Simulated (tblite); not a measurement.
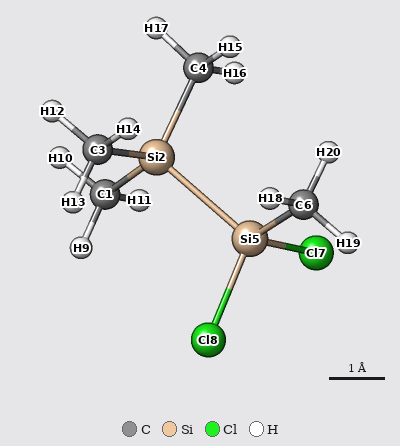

Fig. 1: The starting structure (ball-and-stick view, seen at a tilt; atoms are numbered from 1 in the order of the input). Bond lengths as drawn: Cl–Si 2.04 to 2.05 Å, C–H 1.08 to 1.11 Å, C–Si 1.85 to 1.86 Å and Si–Si 2.32 Å.

C₄H₁₂Cl₂Si₂: geometry relaxation

The run: geometry relaxation of C₄H₁₂Cl₂Si₂, SMILES C[Si](C)(C)[Si](C)(Cl)Cl. Method and program: GFN2-xTB geometry optimisation, gas phase (tblite 0.8.0).

**Log**
```
step      E/eV     max force
  0    -742.82499    1.665
  1    -742.93837    0.395
  2    -742.95282    0.269
  3    -742.96644    0.255
  4    -742.98391    0.399
  5    -742.99842    0.414
  6    -743.00823    0.285
  7    -743.01360    0.136
  8    -743.01635    0.118
  9    -743.01860    0.134
 10    -743.02083    0.128
 11    -743.02249    0.092
 12    -743.02375    0.080
 13    -743.02500    0.096
 14    -743.02648    0.106
 15    -743.02799    0.120
 16    -743.02923    0.105
 17    -743.03025    0.066
 18    -743.03131    0.083
 19    -743.03232    0.084
 20    -743.03307    0.076
 21    -743.03360    0.060
 22    -743.03408    0.059
 23    -743.03462    0.082
 24    -743.03528    0.098
 25    -743.03601    0.093
 26    -743.03673    0.085
 27    -743.03742    0.086
 28    -743.03797    0.061
 29    -743.03835    0.057
 30    -743.03860    0.047
 31    -743.03877    0.028
 32    -743.03877    0.028
 33    -743.03884    0.020
 34    -743.03898    0.028
 35    -743.03904    0.032
 36    -743.03918    0.032
 37    -743.03927    0.024
 38    -743.03935    0.017
 39    -743.03939    0.021
 40    -743.03944    0.021
 41    -743.03949    0.014
 42    -743.03955    0.019
 43    -743.03961    0.022
 44    -743.03969    0.033
 45    -743.03979    0.033
 46    -743.03986    0.022
 47    -743.03992    0.021
 48    -743.03996    0.020
 49    -743.04002    0.023
 50    -743.04008    0.019
 51    -743.04014    0.015
 52    -743.04020    0.021
 53    -743.04026    0.024
 54    -743.04032    0.026
 55    -743.04039    0.022
 56    -743.04044    0.021
 57    -743.04049    0.024
 58    -743.04053    0.023
 59    -743.04056    0.013
 60    -743.04058    0.010
 61    -743.04060    0.011
 62    -743.04062    0.014
 63    -743.04064    0.013
 64    -743.04067    0.013
 65    -743.04070    0.013
 66    -743.04074    0.016
 67    -743.04078    0.020
 68    -743.04082    0.014
 69    -743.04084    0.011
 70    -743.04086    0.009
 71    -743.04088    0.011
 72    -743.04090    0.010
 73    -743.04091    0.010
 74    -743.04093    0.011
 75    -743.04096    0.012
 76    -743.04098    0.013
 77    -743.04099    0.008
 78    -743.04100    0.006
 79    -743.04100    0.007
 80    -743.04101    0.013
 81    -743.04102    0.017
 82    -743.04104    0.017
 83    -743.04105    0.009
 84    -743.04106    0.005
 85    -743.04106    0.006
 86    -743.04107    0.007
 87    -743.04108    0.010
 88    -743.04109    0.012
 89    -743.04110    0.008
 90    -743.04110    0.006
 91    -743.04111    0.006
 92    -743.04112    0.010
 93    -743.04113    0.014
 94    -743.04114    0.012
 95    -743.04114    0.005
 96    -743.04115    0.005
 97    -743.04115    0.006
 98    -743.04115    0.004
```

**Trajectory as extended XYZ (Å, eV, eV/Å), 5 of the 12 frames kept, from step=0 to step=98**
```
20
Properties=species:S:1:pos:R:3:forces:R:3 step=0 energy=-742.82499
C    -1.5432   -0.3100    1.8011   -1.0620  -0.0330   0.7460
Si   -0.6722   -0.0451    0.1753    1.1010  -0.2650   0.6050
C    -1.1288    1.5828   -0.5674   -0.8150   1.3120  -0.6220
C    -1.0332   -1.4357   -1.0041   -0.2970  -1.1100  -0.1900
Si    1.6120   -0.0284    0.5952   -0.8130  -0.0850   1.0870
C     2.5356    0.2248   -0.9829    1.2130   0.2400  -0.8120
Cl    2.1976   -1.7733    1.4707    0.1420  -0.0450  -0.0110
Cl    2.0908    1.4525    1.9308    0.1040  -0.0410  -0.0910
H    -1.3210    0.4928    2.5115   -0.0680  -0.2520  -0.1370
H    -2.6399   -0.3249    1.6558    0.4970  -0.0020   0.2010
H    -1.2679   -1.2584    2.2629   -0.0290   0.1610  -0.0200
H    -2.2148    1.6159   -0.7816    0.5830   0.1160   0.0350
H    -0.9109    2.4176    0.1139   -0.0510  -0.2720  -0.3590
H    -0.6017    1.7551   -1.5147   -0.2200   0.0780   0.3330
H    -0.5023   -1.3022   -1.9400   -0.0500  -0.1580  -0.0610
H    -0.7404   -2.4074   -0.5604   -0.1460   0.5190  -0.3970
H    -2.1017   -1.4861   -1.2159    0.1430  -0.1020  -0.1130
H     2.2743    1.1693   -1.4568    0.0300  -0.0770   0.0250
H     3.6210    0.2420   -0.8008   -0.2700   0.0170  -0.2000
H     2.3416   -0.5706   -1.6956    0.0060   0.0010  -0.0160
20
Properties=species:S:1:pos:R:3:forces:R:3 step=26 energy=-743.03673
C    -1.6390   -0.3171    1.8505   -0.0030  -0.0020  -0.0090
Si   -0.6752   -0.0540    0.2216   -0.0280   0.0060   0.0140
C    -1.1805    1.6097   -0.5731   -0.0080  -0.0100   0.0140
C    -1.0735   -1.4635   -1.0060   -0.0120   0.0040   0.0110
Si    1.6372   -0.0265    0.5999   -0.0620  -0.0190  -0.0080
C     2.6420    0.2320   -0.9980    0.0460   0.0040  -0.0200
Cl    2.3304   -1.7645    1.4314   -0.0090  -0.0090  -0.0010
Cl    2.2184    1.4574    1.8817   -0.0030   0.0260   0.0180
H    -1.4231    0.4741    2.5632    0.0050  -0.0100  -0.0030
H    -2.7142   -0.3313    1.6953   -0.0030   0.0090  -0.0290
H    -1.3664   -1.2603    2.3158    0.0110   0.0080   0.0040
H    -2.2444    1.6514   -0.7848   -0.0190  -0.0310  -0.0010
H    -0.9504    2.4452    0.0811    0.0280   0.0030  -0.0040
H    -0.6572    1.7707   -1.5114   -0.0040   0.0150   0.0150
H    -0.5519   -1.3223   -1.9482    0.0040  -0.0190   0.0090
H    -0.7790   -2.4288   -0.6062    0.0290  -0.0060  -0.0050
H    -2.1342   -1.5188   -1.2299   -0.0260   0.0270   0.0100
H     2.3914    1.1729   -1.4767   -0.0180   0.0350   0.0060
H     3.7082    0.2440   -0.7930    0.0840   0.0040  -0.0150
H     2.4563   -0.5598   -1.7162   -0.0140  -0.0360  -0.0040
20
Properties=species:S:1:pos:R:3:forces:R:3 step=53 energy=-743.04026
C    -1.6374   -0.3153    1.8379   -0.0040  -0.0010  -0.0010
Si   -0.6678   -0.0527    0.2133    0.0030   0.0010   0.0040
C    -1.1937    1.6118   -0.5633   -0.0070  -0.0010   0.0000
C    -1.0865   -1.4694   -0.9981   -0.0070   0.0010   0.0010
Si    1.6466   -0.0236    0.5806   -0.0160  -0.0040   0.0170
C     2.6829    0.2338   -1.0013    0.0060   0.0000   0.0040
Cl    2.3125   -1.7670    1.4271    0.0000   0.0140  -0.0140
Cl    2.2003    1.4615    1.8798    0.0010  -0.0090  -0.0180
H    -1.4292    0.4755    2.5531    0.0040  -0.0050  -0.0050
H    -2.7104   -0.3268    1.6658   -0.0020   0.0000   0.0030
H    -1.3715   -1.2584    2.3071    0.0050   0.0050  -0.0020
H    -2.2628    1.6402   -0.7521   -0.0050   0.0000  -0.0030
H    -0.9569    2.4445    0.0923    0.0070  -0.0050  -0.0040
H    -0.6918    1.7877   -1.5103   -0.0030  -0.0020   0.0070
H    -0.5843   -1.3415   -1.9525   -0.0010   0.0010   0.0070
H    -0.7860   -2.4326   -0.5965    0.0070   0.0060  -0.0020
H    -2.1531   -1.5181   -1.1964   -0.0070   0.0010  -0.0030
H     2.4355    1.1764   -1.4804    0.0020   0.0060   0.0060
H     3.7492    0.2435   -0.7883    0.0130   0.0000   0.0020
H     2.4993   -0.5585   -1.7209    0.0020  -0.0070   0.0040
20
Properties=species:S:1:pos:R:3:forces:R:3 step=71 energy=-743.04088
C    -1.6338   -0.3151    1.8368    0.0000  -0.0010   0.0050
Si   -0.6750   -0.0517    0.2056    0.0020  -0.0010   0.0020
C    -1.2070    1.6141   -0.5639    0.0000   0.0020  -0.0030
C    -1.0996   -1.4723   -0.9994    0.0010  -0.0010  -0.0020
Si    1.6420   -0.0226    0.5694   -0.0040  -0.0010   0.0100
C     2.7050    0.2337   -0.9950    0.0020   0.0000  -0.0060
Cl    2.3051   -1.7672    1.4161   -0.0070   0.0060  -0.0020
Cl    2.1925    1.4641    1.8681   -0.0060  -0.0050  -0.0020
H    -1.4204    0.4760    2.5500    0.0030   0.0010  -0.0020
H    -2.7083   -0.3286    1.6748    0.0050   0.0000  -0.0020
H    -1.3616   -1.2570    2.3046    0.0020   0.0000  -0.0020
H    -2.2783    1.6477   -0.7393    0.0020  -0.0050   0.0030
H    -0.9571    2.4450    0.0892   -0.0010  -0.0030   0.0000
H    -0.7165    1.7901   -1.5167    0.0000  -0.0070  -0.0020
H    -0.6080   -1.3438   -1.9592    0.0000   0.0070   0.0000
H    -0.7865   -2.4322   -0.5993   -0.0010   0.0030   0.0010
H    -2.1679   -1.5297   -1.1869    0.0020   0.0040   0.0040
H     2.4701    1.1780   -1.4768   -0.0030   0.0060  -0.0010
H     3.7677    0.2397   -0.7628    0.0020  -0.0010   0.0060
H     2.5325   -0.5576   -1.7183   -0.0010  -0.0060  -0.0040
20
Properties=species:S:1:pos:R:3:forces:R:3 step=98 energy=-743.04115
C    -1.6229   -0.3154    1.8402    0.0000   0.0000   0.0000
Si   -0.6758   -0.0513    0.2026    0.0020   0.0000   0.0010
C    -1.2142    1.6102   -0.5707    0.0000   0.0000   0.0000
C    -1.1070   -1.4672   -1.0048    0.0000   0.0000   0.0000
Si    1.6396   -0.0221    0.5686   -0.0040   0.0010   0.0000
C     2.7142    0.2330   -0.9881    0.0000   0.0000   0.0000
Cl    2.2927   -1.7677    1.4196    0.0000  -0.0010   0.0010
Cl    2.1805    1.4633    1.8721    0.0000   0.0000   0.0000
H    -1.4047    0.4767    2.5509    0.0000   0.0000   0.0000
H    -2.6984   -0.3307    1.6863    0.0000   0.0000   0.0000
H    -1.3450   -1.2566    2.3060    0.0000   0.0000   0.0000
H    -2.2876    1.6423   -0.7321    0.0000   0.0010   0.0010
H    -0.9553    2.4460    0.0723    0.0010   0.0000   0.0000
H    -0.7361    1.7767   -1.5315    0.0000   0.0000   0.0000
H    -0.6282   -1.3286   -1.9696    0.0010   0.0000  -0.0010
H    -0.7853   -2.4284   -0.6155    0.0010   0.0000   0.0000
H    -2.1773   -1.5267   -1.1789   -0.0010  -0.0010   0.0000
H     2.4848    1.1783   -1.4708    0.0000   0.0010   0.0000
H     3.7749    0.2365   -0.7464    0.0000   0.0000   0.0000
H     2.5459   -0.5577   -1.7132    0.0000  -0.0010   0.0000
```

This output came from the following input.

**Input**
```
{"job": {"xc": "GFN2-xTB", "basis": "xTB", "kind": "relax"}, "charge": 0, "multiplicity": 1}
C     -1.543200    -0.310000     1.801100
Si    -0.672200    -0.045100     0.175300
C     -1.128800     1.582800    -0.567400
C     -1.033200    -1.435700    -1.004100
Si     1.612000    -0.028400     0.595200
C      2.535600     0.224800    -0.982900
Cl     2.197600    -1.773300     1.470700
Cl     2.090800     1.452500     1.930800
H     -1.321000     0.492800     2.511500
H     -2.639900    -0.324900     1.655800
H     -1.267900    -1.258400     2.262900
H     -2.214800     1.615900    -0.781600
H     -0.910900     2.417600     0.113900
H     -0.601700     1.755100    -1.514700
H     -0.502300    -1.302200    -1.940000
H     -0.740400    -2.407400    -0.560400
H     -2.101700    -1.486100    -1.215900
H      2.274300     1.169300    -1.456800
H      3.621000     0.242000    -0.800800
H      2.341600    -0.570600    -1.695600
```

The first line tells a small driver script what to run in tblite; the rest is the geometry in Å.

Command:
```bash
OMP_NUM_THREADS=1 python <driver script> task.json out
```

**Results in brief**

- outcome: converged
- total energy: −743.0412 eV
- hardware: 1 CPU thread, shared host
- wall time: 0.89 s
- peak memory: 0.18 GiB

Hardware: one thread of Arm Neoverse V2. The machine was shared with other jobs.
